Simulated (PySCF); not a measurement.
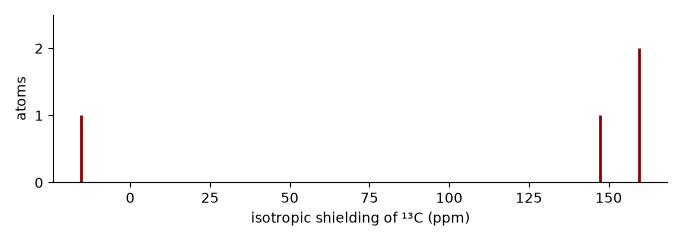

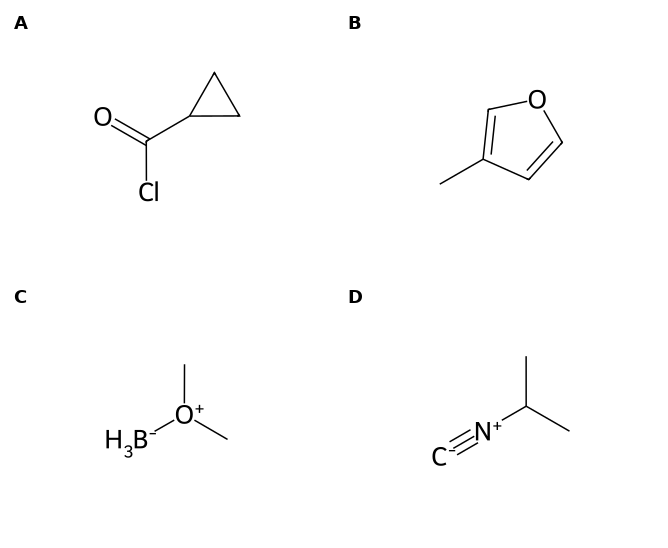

The sticks are computed shieldings of one of the molecules, for one fixed geometry (PBE0-D3(BJ)/def2-SVP) with near-equal lines merged to their mean. Low shielding means a high chemical shift. Method: GIAO BLYP/pcSseg-2 NMR shielding, non-relativistic, gas phase (PySCF 2.14.0).

**Match the spectrum to a structure.**

A, `O=C(Cl)C1CC1`. Its 4 C atoms give lines at −15.4, 147.3, 159.7 (2 atoms) ppm.

Run times: 4 timed runs behind this (BLYP/pcSseg-2 NMR shielding; inputs of 11 to 13 atoms) needed 40 to 63 s of wall time each, on one thread of Arm Neoverse N1 or Arm Neoverse V1. The hosts were shared with other jobs.
